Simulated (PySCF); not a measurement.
# HF/3-21G run of C2H7BCl− (SMILES CC[BH2-]Cl)

What is the vertical ionisation energy of C2H7BCl− at HF/3-21G? 

Program for the calculation: PySCF 2.14.0.

## 1. The system as given

C2H7BCl− has 11 atoms, charge -1, and is taken as a singlet. SMILES: `CC[BH2-]Cl`. Geometry: relaxed at GFN2-xTB. This is one conformer, not always the lowest.

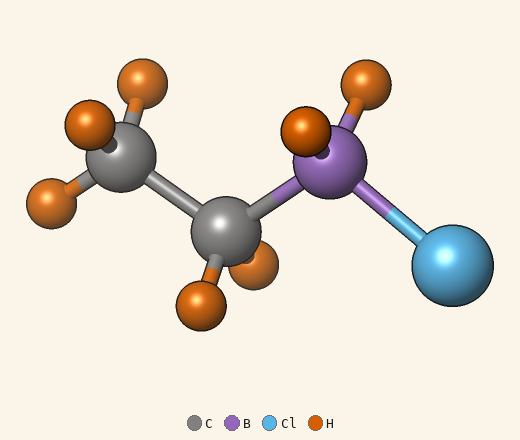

The structure, seen from a chosen angle (carbon grey, boron purple, chlorine blue, hydrogen orange).

## 2. A single-point energy at HF/3-21G

File job.py:

```python
from pyscf import gto

molecule = gto.M(
    atom='''
C        0.055680       1.377640       0.162050
C       -0.601650       0.007010       0.025380
B        0.496790      -1.192550      -0.163010
Cl      -0.473090      -2.811970      -0.311800
H        0.651440       1.598610      -0.723690
H       -0.679580       2.179800       0.289090
H        0.724530       1.389410       1.022690
H       -1.220590      -0.170170       0.913460
H       -1.292500       0.037680      -0.826130
H        1.126200      -1.090810      -1.188690
H        1.212780      -1.324640       0.800660
''',
    charge=-1,
    max_memory=1860,
    basis='3-21g',
    verbose=3,
    spin=0,
)

mf = molecule.RHF()
mf.conv_tol = 1e-10
mf.kernel()
if not mf.converged:
    mf = mf.newton().run(mf.mo_coeff, mf.mo_occ)

etot = mf.e_tot
print('E = %.10f Eh' % etot)
```

Command:

```
$ OMP_NUM_THREADS=1 python job.py
```

Log:

```text
converged SCF energy = -561.271796009393
E = -561.2717960094 Eh
```

Run time: 0.75 s. Hardware: 1 thread of Arm Neoverse V2, shared host; peak memory 0.12 GiB.

## 3. Doublet neutral C2H7BCl at the same level

File input.py:

```python
from pyscf import gto, scf

molecule = gto.Mole()
molecule.atom = '''
C    0.055680   1.377640   0.162050
C   -0.601650   0.007010   0.025380
B    0.496790  -1.192550  -0.163010
Cl  -0.473090  -2.811970  -0.311800
H    0.651440   1.598610  -0.723690
H   -0.679580   2.179800   0.289090
H    0.724530   1.389410   1.022690
H   -1.220590  -0.170170   0.913460
H   -1.292500   0.037680  -0.826130
H    1.126200  -1.090810  -1.188690
H    1.212780  -1.324640   0.800660
'''
molecule.verbose = 3
molecule.charge = 0
molecule.basis = '3-21g'
molecule.spin = 1
molecule.max_memory = 1860
molecule.build()

calc0 = scf.UHF(molecule)
calc0.conv_tol = 1e-10
calc0.kernel()
if not calc0.converged:
    calc0 = calc0.newton().run(calc0.mo_coeff, calc0.mo_occ)

e_tot = calc0.e_tot
print(f'total energy: {e_tot:.8f} hartree')
```

Command:

```
$ OMP_NUM_THREADS=1 python input.py
```

Log:

```text
SCF not converged.
SCF energy = -561.125323260376 after 50 cycles  <S^2> = 0.76709049  2S+1 = 2.0170181
converged SCF energy = -561.127429808194  <S^2> = 0.75858307  2S+1 = 2.0085647
total energy: -561.12742981 hartree
```

Run time: 1.8 s. Hardware: 1 thread of Arm Neoverse V2, shared host; peak memory 0.12 GiB.

## 4. What came out

At HF/3-21G:

| quantity | value |
| --- | --- |
| singlet C2H7BCl−: total energy | -561.27180 Eh |
| singlet C2H7BCl−: HOMO energy | -4.89 eV |
| singlet C2H7BCl−: LUMO energy | 11.43 eV |
| singlet C2H7BCl−: HOMO–LUMO gap (to an unbound level, set by the basis) | 16.32 eV |
| doublet neutral C2H7BCl: total energy | -561.12743 Eh |
| doublet neutral C2H7BCl: dipole moment | 1.37 D |
| doublet neutral C2H7BCl: HOMO energy (highest over α and β) | -11.30 eV |
| doublet neutral C2H7BCl: LUMO energy (lowest over α and β) | -2.81 eV |
| doublet neutral C2H7BCl: ⟨S²⟩ | 0.759 |
| vertical detachment energy (to the doublet neutral) | 3.928 eV |

Removing an electron at fixed nuclei costs 3.93 eV (91 kcal/mol). The negative HOMO energy of the first species, 4.89 eV, lies 0.96 eV above that difference. Mulliken charges (singlet C2H7BCl−) run from -0.60 on C2 to +0.23 on B3; they depend strongly on the basis. Mulliken charges (doublet neutral C2H7BCl) run from -0.64 on C2 to +0.21 on H7; they depend strongly on the basis.
